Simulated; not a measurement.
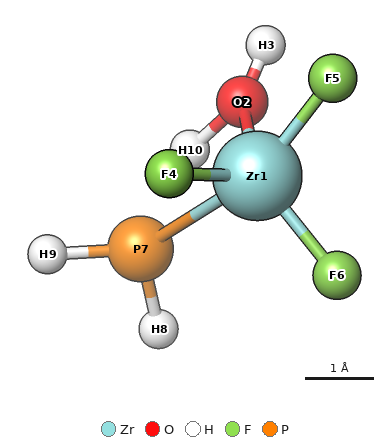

Figure 1. The input geometry (ball-and-stick view, seen at a tilt; atoms are numbered from 1 in the order of the input). Sticks mark near contacts. Bond lengths as drawn: F–Zr 1.90 to 1.91 Å, H–O 0.96 to 1.21 Å, H–P 1.40 Å, O–Zr 2.12 Å and P–Zr 2.83 Å.

## Molecular dynamics, with input and output: ZrPH4OF3 (part 1 of 4)

ZrPH4OF3, computed with RKS BHLYP/def2-SVP.

It belongs to a series of runs on one base structure; here: dynamics from the highest image of the converged band. Figures and captions count atoms from 1; the log counts them from 0 in places.

**The program's output**
```
Engine: dft, aarch64-unknown-linux-gnu
Functional definition: BHLYP
  parameter a = 0.5
  exchange = (1 - a)*b88_x + a*exact_x
  correlation = lyp_c
1304 factors; integrals over basis functions are off by at most 2.8e-4 eV
mean field evaluation 1: about -20813.0255 eV, gradient 7.0e1 eV
mean field evaluation 2: about -20802.2100 eV, gradient 1.1e2 eV
mean field evaluation 4: about -20821.2866 eV, gradient 3.4e0 eV
mean field evaluation 8: about -20821.4077 eV, gradient 8.9e-2 eV
mean field evaluation 16: about -20821.4078 eV, gradient 5.3e-5 eV
mean field -20821.40776733 eV, -765.1726221924 hartree, gradient 5.3e-5 eV, S^2 0.000000; 0 other end points of the search recorded, 0 dependent functions left out
the calculation of the forces begins
reference -20821.40799848 eV, -765.1726306871 hartree; 33, 33 occupied and 92, 92 virtual orbitals, 1304 factors
md step     0: t =     0.00 fs  T =   300.0 K  F+E_penalty+E_count = -20821.40776733 eV  E_kin = 0.310224 eV  conserved = -20821.09754334 eV  (28 SCF iters)
these checks for a lower state are left out or cut short: starts, cluster_reference, orbital_swaps, neighbouring_geometries, increment
1304 factors; integrals over basis functions are off by at most 2.9e-4 eV
mean field -20821.39432632 eV, -765.1721282443 hartree, gradient 3.2e-5 eV, S^2 0.000000; 0 other end points of the search recorded, 0 dependent functions left out
the calculation of the forces begins
reference -20821.39455753 eV, -765.1721367411 hartree; 33, 33 occupied and 92, 92 virtual orbitals, 1304 factors
md step     1: t =     0.50 fs  T =   287.5 K  F+E_penalty+E_count = -20821.39432632 eV  E_kin = 0.297277 eV  conserved = -20821.09704919 eV  (35 SCF iters)
[... from here on the SCF iterations and repeated set-up lines of each step are left out, up to the last step ...]
md step     2: t =     1.00 fs  T =   255.4 K  F+E_penalty+E_count = -20821.36033317 eV  E_kin = 0.264154 eV  conserved = -20821.09617965 eV  (35 SCF iters)
md step     3: t =     1.50 fs  T =   216.3 K  F+E_penalty+E_count = -20821.31902705 eV  E_kin = 0.223721 eV  conserved = -20821.09530587 eV  (35 SCF iters)
md step     4: t =     2.00 fs  T =   183.2 K  F+E_penalty+E_count = -20821.28408534 eV  E_kin = 0.189408 eV  conserved = -20821.09467691 eV  (34 SCF iters)
md step     5: t =     2.50 fs  T =   165.4 K  F+E_penalty+E_count = -20821.26546516 eV  E_kin = 0.171028 eV  conserved = -20821.09443697 eV  (34 SCF iters)
md step     6: t =     3.00 fs  T =   166.6 K  F+E_penalty+E_count = -20821.26695765 eV  E_kin = 0.172310 eV  conserved = -20821.09464762 eV  (35 SCF iters)
md step     7: t =     3.50 fs  T =   183.7 K  F+E_penalty+E_count = -20821.28521401 eV  E_kin = 0.189942 eV  conserved = -20821.09527195 eV  (35 SCF iters)
md step     8: t =     4.00 fs  T =   207.3 K  F+E_penalty+E_count = -20821.31050711 eV  E_kin = 0.214384 eV  conserved = -20821.09612337 eV  (35 SCF iters)
md step     9: t =     4.50 fs  T =   225.4 K  F+E_penalty+E_count = -20821.32990454 eV  E_kin = 0.233069 eV  conserved = -20821.09683555 eV  (34 SCF iters)
md step    10: t =     5.00 fs  T =   228.4 K  F+E_penalty+E_count = -20821.33308974 eV  E_kin = 0.236132 eV  conserved = -20821.09695737 eV  (34 SCF iters)
md step    11: t =     5.50 fs  T =   215.4 K  F+E_penalty+E_count = -20821.31904607 eV  E_kin = 0.222766 eV  conserved = -20821.09627988 eV  (35 SCF iters)
md step    12: t =     6.00 fs  T =   196.7 K  F+E_penalty+E_count = -20821.29861076 eV  E_kin = 0.203386 eV  conserved = -20821.09522440 eV  (35 SCF iters)
md step    13: t =     6.50 fs  T =   186.7 K  F+E_penalty+E_count = -20821.28772694 eV  E_kin = 0.193030 eV  conserved = -20821.09469657 eV  (35 SCF iters)
md step    14: t =     7.00 fs  T =   192.5 K  F+E_penalty+E_count = -20821.29422017 eV  E_kin = 0.199025 eV  conserved = -20821.09519519 eV  (35 SCF iters)
md step    15: t =     7.50 fs  T =   207.4 K  F+E_penalty+E_count = -20821.31071627 eV  E_kin = 0.214489 eV  conserved = -20821.09622705 eV  (35 SCF iters)
md step    16: t =     8.00 fs  T =   217.3 K  F+E_penalty+E_count = -20821.32163011 eV  E_kin = 0.224732 eV  conserved = -20821.09689802 eV  (32 SCF iters)
md step    17: t =     8.50 fs  T =   212.2 K  F+E_penalty+E_count = -20821.31623125 eV  E_kin = 0.219437 eV  conserved = -20821.09679474 eV  (35 SCF iters)
md step    18: t =     9.00 fs  T =   192.6 K  F+E_penalty+E_count = -20821.29529224 eV  E_kin = 0.199174 eV  conserved = -20821.09611850 eV  (36 SCF iters)
md step    19: t =     9.50 fs  T =   167.6 K  F+E_penalty+E_count = -20821.26864391 eV  E_kin = 0.173343 eV  conserved = -20821.09530136 eV  (36 SCF iters)
md step    20: t =    10.00 fs  T =   149.0 K  F+E_penalty+E_count = -20821.24877491 eV  E_kin = 0.154085 eV  conserved = -20821.09468979 eV  (36 SCF iters)
md step    21: t =    10.50 fs  T =   145.9 K  F+E_penalty+E_count = -20821.24530117 eV  E_kin = 0.150839 eV  conserved = -20821.09446238 eV  (36 SCF iters)
md step    22: t =    11.00 fs  T =   161.7 K  F+E_penalty+E_count = -20821.26190803 eV  E_kin = 0.167243 eV  conserved = -20821.09466517 eV  (36 SCF iters)
md step    23: t =    11.50 fs  T =   193.6 K  F+E_penalty+E_count = -20821.29545372 eV  E_kin = 0.200197 eV  conserved = -20821.09525683 eV  (36 SCF iters)
md step    24: t =    12.00 fs  T =   232.6 K  F+E_penalty+E_count = -20821.33664109 eV  E_kin = 0.240528 eV  conserved = -20821.09611330 eV  (36 SCF iters)
md step    25: t =    12.50 fs  T =   266.1 K  F+E_penalty+E_count = -20821.37218307 eV  E_kin = 0.275193 eV  conserved = -20821.09698988 eV  (36 SCF iters)
md step    26: t =    13.00 fs  T =   281.8 K  F+E_penalty+E_count = -20821.38891224 eV  E_kin = 0.291413 eV  conserved = -20821.09749917 eV  (36 SCF iters)
md step    27: t =    13.50 fs  T =   273.3 K  F+E_penalty+E_count = -20821.37988466 eV  E_kin = 0.282650 eV  conserved = -20821.09723461 eV  (36 SCF iters)
md step    28: t =    14.00 fs  T =   245.7 K  F+E_penalty+E_count = -20821.35025402 eV  E_kin = 0.254120 eV  conserved = -20821.09613392 eV  (36 SCF iters)
md step    29: t =    14.50 fs  T =   215.3 K  F+E_penalty+E_count = -20821.31749596 eV  E_kin = 0.222677 eV  conserved = -20821.09481858 eV  (36 SCF iters)
md step    30: t =    15.00 fs  T =   200.6 K  F+E_penalty+E_count = -20821.30169438 eV  E_kin = 0.207427 eV  conserved = -20821.09426765 eV  (37 SCF iters)
md step    31: t =    15.50 fs  T =   209.3 K  F+E_penalty+E_count = -20821.31124947 eV  E_kin = 0.216404 eV  conserved = -20821.09484500 eV  (36 SCF iters)
md step    32: t =    16.00 fs  T =   233.7 K  F+E_penalty+E_count = -20821.33762208 eV  E_kin = 0.241703 eV  conserved = -20821.09591944 eV  (36 SCF iters)
md step    33: t =    16.50 fs  T =   258.8 K  F+E_penalty+E_count = -20821.36429882 eV  E_kin = 0.267669 eV  conserved = -20821.09662942 eV  (36 SCF iters)
md step    34: t =    17.00 fs  T =   273.6 K  F+E_penalty+E_count = -20821.37957602 eV  E_kin = 0.282917 eV  conserved = -20821.09665859 eV  (31 SCF iters)
md step    35: t =    17.50 fs  T =   276.3 K  F+E_penalty+E_count = -20821.38192746 eV  E_kin = 0.285708 eV  conserved = -20821.09621961 eV  (36 SCF iters)
md step    36: t =    18.00 fs  T =   272.4 K  F+E_penalty+E_count = -20821.37738394 eV  E_kin = 0.281720 eV  conserved = -20821.09566400 eV  (36 SCF iters)
md step    37: t =    18.50 fs  T =   269.8 K  F+E_penalty+E_count = -20821.37427068 eV  E_kin = 0.279026 eV  conserved = -20821.09524418 eV  (36 SCF iters)
md step    38: t =    19.00 fs  T =   274.7 K  F+E_penalty+E_count = -20821.37909597 eV  E_kin = 0.284013 eV  conserved = -20821.09508296 eV  (36 SCF iters)
md step    39: t =    19.50 fs  T =   289.3 K  F+E_penalty+E_count = -20821.39438102 eV  E_kin = 0.299161 eV  conserved = -20821.09521986 eV  (36 SCF iters)
md step    40: t =    20.00 fs  T =   311.7 K  F+E_penalty+E_count = -20821.41791889 eV  E_kin = 0.322280 eV  conserved = -20821.09563863 eV  (36 SCF iters)
md step    41: t =    20.50 fs  T =   335.4 K  F+E_penalty+E_count = -20821.44309290 eV  E_kin = 0.346843 eV  conserved = -20821.09624994 eV  (36 SCF iters)
md step    42: t =    21.00 fs  T =   351.7 K  F+E_penalty+E_count = -20821.46049085 eV  E_kin = 0.363648 eV  conserved = -20821.09684321 eV  (36 SCF iters)
md step    43: t =    21.50 fs  T =   352.3 K  F+E_penalty+E_count = -20821.46141529 eV  E_kin = 0.364341 eV  conserved = -20821.09707433 eV  (36 SCF iters)
md step    44: t =    22.00 fs  T =   335.2 K  F+E_penalty+E_count = -20821.44321783 eV  E_kin = 0.346609 eV  conserved = -20821.09660858 eV  (36 SCF iters)
md step    45: t =    22.50 fs  T =   308.0 K  F+E_penalty+E_count = -20821.41399791 eV  E_kin = 0.318518 eV  conserved = -20821.09547963 eV  (36 SCF iters)
md step    46: t =    23.00 fs  T =   287.3 K  F+E_penalty+E_count = -20821.39143010 eV  E_kin = 0.297076 eV  conserved = -20821.09435426 eV  (36 SCF iters)
md step    47: t =    23.50 fs  T =   288.6 K  F+E_penalty+E_count = -20821.39253506 eV  E_kin = 0.298415 eV  conserved = -20821.09412016 eV  (36 SCF iters)
md step    48: t =    24.00 fs  T =   315.1 K  F+E_penalty+E_count = -20821.42083225 eV  E_kin = 0.325861 eV  conserved = -20821.09497135 eV  (36 SCF iters)
md step    49: t =    24.50 fs  T =   355.3 K  F+E_penalty+E_count = -20821.46356310 eV  E_kin = 0.367369 eV  conserved = -20821.09619450 eV  (36 SCF iters)
md step    50: t =    25.00 fs  T =   391.6 K  F+E_penalty+E_count = -20821.50188621 eV  E_kin = 0.404917 eV  conserved = -20821.09696925 eV  (36 SCF iters)
md step    51: t =    25.50 fs  T =   412.0 K  F+E_penalty+E_count = -20821.52311741 eV  E_kin = 0.426081 eV  conserved = -20821.09703687 eV  (36 SCF iters)
md step    52: t =    26.00 fs  T =   414.5 K  F+E_penalty+E_count = -20821.52524380 eV  E_kin = 0.428631 eV  conserved = -20821.09661243 eV  (31 SCF iters)
md step    53: t =    26.50 fs  T =   404.4 K  F+E_penalty+E_count = -20821.51420060 eV  E_kin = 0.418185 eV  conserved = -20821.09601546 eV  (36 SCF iters)
md step    54: t =    27.00 fs  T =   390.3 K  F+E_penalty+E_count = -20821.49905357 eV  E_kin = 0.403581 eV  conserved = -20821.09547237 eV  (36 SCF iters)
md step    55: t =    27.50 fs  T =   380.2 K  F+E_penalty+E_count = -20821.48827368 eV  E_kin = 0.393163 eV  conserved = -20821.09511061 eV  (36 SCF iters)
md step    56: t =    28.00 fs  T =   379.6 K  F+E_penalty+E_count = -20821.48751115 eV  E_kin = 0.392505 eV  conserved = -20821.09500612 eV  (36 SCF iters)
md step    57: t =    28.50 fs  T =   389.8 K  F+E_penalty+E_count = -20821.49831818 eV  E_kin = 0.403122 eV  conserved = -20821.09519657 eV  (36 SCF iters)
md step    58: t =    29.00 fs  T =   408.1 K  F+E_penalty+E_count = -20821.51765985 eV  E_kin = 0.422017 eV  conserved = -20821.09564262 eV  (36 SCF iters)
md step    59: t =    29.50 fs  T =   428.0 K  F+E_penalty+E_count = -20821.53877110 eV  E_kin = 0.442607 eV  conserved = -20821.09616415 eV  (36 SCF iters)
md step    60: t =    30.00 fs  T =   442.6 K  F+E_penalty+E_count = -20821.55416847 eV  E_kin = 0.457731 eV  conserved = -20821.09643787 eV  (36 SCF iters)
md step    61: t =    30.50 fs  T =   449.1 K  F+E_penalty+E_count = -20821.56056959 eV  E_kin = 0.464391 eV  conserved = -20821.09617829 eV  (36 SCF iters)
md step    62: t =    31.00 fs  T =   451.9 K  F+E_penalty+E_count = -20821.56278890 eV  E_kin = 0.467300 eV  conserved = -20821.09548899 eV  (36 SCF iters)
md step    63: t =    31.50 fs  T =   460.9 K  F+E_penalty+E_count = -20821.57161743 eV  E_kin = 0.476616 eV  conserved = -20821.09500166 eV  (36 SCF iters)
md step    64: t =    32.00 fs  T =   482.6 K  F+E_penalty+E_count = -20821.59434514 eV  E_kin = 0.499008 eV  conserved = -20821.09533747 eV  (35 SCF iters)
md step    65: t =    32.50 fs  T =   512.1 K  F+E_penalty+E_count = -20821.62592922 eV  E_kin = 0.529585 eV  conserved = -20821.09634376 eV  (36 SCF iters)
md step    66: t =    33.00 fs  T =   535.8 K  F+E_penalty+E_count = -20821.65127658 eV  E_kin = 0.554082 eV  conserved = -20821.09719500 eV  (35 SCF iters)
md step    67: t =    33.50 fs  T =   541.4 K  F+E_penalty+E_count = -20821.65715969 eV  E_kin = 0.559890 eV  conserved = -20821.09726947 eV  (36 SCF iters)
md step    68: t =    34.00 fs  T =   527.0 K  F+E_penalty+E_count = -20821.64159544 eV  E_kin = 0.544953 eV  conserved = -20821.09664258 eV  (35 SCF iters)
md step    69: t =    34.50 fs  T =   500.4 K  F+E_penalty+E_count = -20821.61329305 eV  E_kin = 0.517481 eV  conserved = -20821.09581238 eV  (36 SCF iters)
md step    70: t =    35.00 fs  T =   473.2 K  F+E_penalty+E_count = -20821.58457407 eV  E_kin = 0.489372 eV  conserved = -20821.09520181 eV  (32 SCF iters)
md step    71: t =    35.50 fs  T =   454.5 K  F+E_penalty+E_count = -20821.56490718 eV  E_kin = 0.469970 eV  conserved = -20821.09493746 eV  (36 SCF iters)
md step    72: t =    36.00 fs  T =   448.4 K  F+E_penalty+E_count = -20821.55860171 eV  E_kin = 0.463653 eV  conserved = -20821.09494851 eV  (36 SCF iters)
md step    73: t =    36.50 fs  T =   454.9 K  F+E_penalty+E_count = -20821.56555433 eV  E_kin = 0.470404 eV  conserved = -20821.09515021 eV  (36 SCF iters)
md step    74: t =    37.00 fs  T =   470.9 K  F+E_penalty+E_count = -20821.58249259 eV  E_kin = 0.486982 eV  conserved = -20821.09551082 eV  (36 SCF iters)
md step    75: t =    37.50 fs  T =   491.0 K  F+E_penalty+E_count = -20821.60366867 eV  E_kin = 0.507684 eV  conserved = -20821.09598475 eV  (36 SCF iters)
md step    76: t =    38.00 fs  T =   508.1 K  F+E_penalty+E_count = -20821.62184564 eV  E_kin = 0.525427 eV  conserved = -20821.09641906 eV  (36 SCF iters)
md step    77: t =    38.50 fs  T =   516.7 K  F+E_penalty+E_count = -20821.63081927 eV  E_kin = 0.534266 eV  conserved = -20821.09655376 eV  (36 SCF iters)
md step    78: t =    39.00 fs  T =   515.5 K  F+E_penalty+E_count = -20821.62926383 eV  E_kin = 0.533058 eV  conserved = -20821.09620606 eV  (36 SCF iters)
md step    79: t =    39.50 fs  T =   510.1 K  F+E_penalty+E_count = -20821.62304905 eV  E_kin = 0.527486 eV  conserved = -20821.09556328 eV  (36 SCF iters)
md step    80: t =    40.00 fs  T =   509.4 K  F+E_penalty+E_count = -20821.62200353 eV  E_kin = 0.526793 eV  conserved = -20821.09521047 eV  (36 SCF iters)
md step    81: t =    40.50 fs  T =   518.0 K  F+E_penalty+E_count = -20821.63129115 eV  E_kin = 0.535698 eV  conserved = -20821.09559316 eV  (36 SCF iters)
md step    82: t =    41.00 fs  T =   530.7 K  F+E_penalty+E_count = -20821.64520682 eV  E_kin = 0.548769 eV  conserved = -20821.09643777 eV  (36 SCF iters)
md step    83: t =    41.50 fs  T =   536.0 K  F+E_penalty+E_count = -20821.65125948 eV  E_kin = 0.554285 eV  conserved = -20821.09697488 eV  (36 SCF iters)
md step    84: t =    42.00 fs  T =   526.6 K  F+E_penalty+E_count = -20821.64130670 eV  E_kin = 0.544573 eV  conserved = -20821.09673386 eV  (36 SCF iters)
md step    85: t =    42.50 fs  T =   505.4 K  F+E_penalty+E_count = -20821.61857780 eV  E_kin = 0.522644 eV  conserved = -20821.09593423 eV  (35 SCF iters)
md step    86: t =    43.00 fs  T =   483.1 K  F+E_penalty+E_count = -20821.59474170 eV  E_kin = 0.499569 eV  conserved = -20821.09517251 eV  (36 SCF iters)
md step    87: t =    43.50 fs  T =   470.3 K  F+E_penalty+E_count = -20821.58122653 eV  E_kin = 0.486350 eV  conserved = -20821.09487655 eV  (36 SCF iters)
md step    88: t =    44.00 fs  T =   471.6 K  F+E_penalty+E_count = -20821.58269310 eV  E_kin = 0.487636 eV  conserved = -20821.09505706 eV  (32 SCF iters)
md step    89: t =    44.50 fs  T =   484.5 K  F+E_penalty+E_count = -20821.59650776 eV  E_kin = 0.501034 eV  conserved = -20821.09547375 eV  (36 SCF iters)
md step    90: t =    45.00 fs  T =   503.0 K  F+E_penalty+E_count = -20821.61610180 eV  E_kin = 0.520183 eV  conserved = -20821.09591885 eV  (36 SCF iters)
md step    91: t =    45.50 fs  T =   520.2 K  F+E_penalty+E_count = -20821.63419904 eV  E_kin = 0.537881 eV  conserved = -20821.09631756 eV  (36 SCF iters)
md step    92: t =    46.00 fs  T =   529.6 K  F+E_penalty+E_count = -20821.64428726 eV  E_kin = 0.547652 eV  conserved = -20821.09663539 eV  (36 SCF iters)
md step    93: t =    46.50 fs  T =   526.8 K  F+E_penalty+E_count = -20821.64147998 eV  E_kin = 0.544721 eV  conserved = -20821.09675904 eV  (36 SCF iters)
md step    94: t =    47.00 fs  T =   510.5 K  F+E_penalty+E_count = -20821.62436848 eV  E_kin = 0.527863 eV  conserved = -20821.09650570 eV  (36 SCF iters)
md step    95: t =    47.50 fs  T =   485.2 K  F+E_penalty+E_count = -20821.59756691 eV  E_kin = 0.501740 eV  conserved = -20821.09582649 eV  (35 SCF iters)
md step    96: t =    48.00 fs  T =   461.2 K  F+E_penalty+E_count = -20821.57194008 eV  E_kin = 0.476886 eV  conserved = -20821.09505430 eV  (36 SCF iters)
md step    97: t =    48.50 fs  T =   449.2 K  F+E_penalty+E_count = -20821.55926974 eV  E_kin = 0.464474 eV  conserved = -20821.09479590 eV  (36 SCF iters)
md step    98: t =    49.00 fs  T =   452.7 K  F+E_penalty+E_count = -20821.56341477 eV  E_kin = 0.468083 eV  conserved = -20821.09533210 eV  (36 SCF iters)
md step    99: t =    49.50 fs  T =   464.5 K  F+E_penalty+E_count = -20821.57651671 eV  E_kin = 0.480320 eV  conserved = -20821.09619632 eV  (36 SCF iters)
md step   100: t =    50.00 fs  T =   473.1 K  F+E_penalty+E_count = -20821.58586227 eV  E_kin = 0.489263 eV  conserved = -20821.09659890 eV  (36 SCF iters)
md step   101: t =    50.50 fs  T =   473.0 K  F+E_penalty+E_count = -20821.58533938 eV  E_kin = 0.489115 eV  conserved = -20821.09622426 eV  (36 SCF iters)
md step   102: t =    51.00 fs  T =   468.7 K  F+E_penalty+E_count = -20821.58015852 eV  E_kin = 0.484672 eV  conserved = -20821.09548628 eV  (36 SCF iters)
md step   103: t =    51.50 fs  T =   469.9 K  F+E_penalty+E_count = -20821.58099929 eV  E_kin = 0.485942 eV  conserved = -20821.09505683 eV  (36 SCF iters)
md step   104: t =    52.00 fs  T =   482.5 K  F+E_penalty+E_count = -20821.59421853 eV  E_kin = 0.498988 eV  conserved = -20821.09523048 eV  (36 SCF iters)
md step   105: t =    52.50 fs  T =   504.3 K  F+E_penalty+E_count = -20821.61729295 eV  E_kin = 0.521521 eV  conserved = -20821.09577188 eV  (36 SCF iters)
md step   106: t =    53.00 fs  T =   527.7 K  F+E_penalty+E_count = -20821.64194514 eV  E_kin = 0.545662 eV  conserved = -20821.09628356 eV  (31 SCF iters)
md step   107: t =    53.50 fs  T =   544.8 K  F+E_penalty+E_count = -20821.65997894 eV  E_kin = 0.563415 eV  conserved = -20821.09656388 eV  (36 SCF iters)
md step   108: t =    54.00 fs  T =   551.2 K  F+E_penalty+E_count = -20821.66659345 eV  E_kin = 0.569964 eV  conserved = -20821.09662895 eV  (36 SCF iters)
md step   109: t =    54.50 fs  T =   545.4 K  F+E_penalty+E_count = -20821.66053108 eV  E_kin = 0.563994 eV  conserved = -20821.09653706 eV  (36 SCF iters)
md step   110: t =    55.00 fs  T =   529.1 K  F+E_penalty+E_count = -20821.64340723 eV  E_kin = 0.547141 eV  conserved = -20821.09626608 eV  (36 SCF iters)
md step   111: t =    55.50 fs  T =   506.9 K  F+E_penalty+E_count = -20821.61995936 eV  E_kin = 0.524196 eV  conserved = -20821.09576361 eV  (36 SCF iters)
md step   112: t =    56.00 fs  T =   486.8 K  F+E_penalty+E_count = -20821.59848928 eV  E_kin = 0.503358 eV  conserved = -20821.09513084 eV  (36 SCF iters)
md step   113: t =    56.50 fs  T =   477.9 K  F+E_penalty+E_count = -20821.58892498 eV  E_kin = 0.494191 eV  conserved = -20821.09473371 eV  (36 SCF iters)
md step   114: t =    57.00 fs  T =   485.7 K  F+E_penalty+E_count = -20821.59722885 eV  E_kin = 0.502256 eV  conserved = -20821.09497271 eV  (36 SCF iters)
```

The BHLYP/def2-SVP dynamics run behind this (10 atoms in its input) took 7 min of wall time on 4 threads of Arm Neoverse V2, with a peak memory of 0.33 GiB. The command was `dft run input.yaml --threads 4 --pin off --max-ram 5120MiB --backend cpu --events-out ev --progress --plain --runs-dir out`. The host was shared, and the program was a development build.
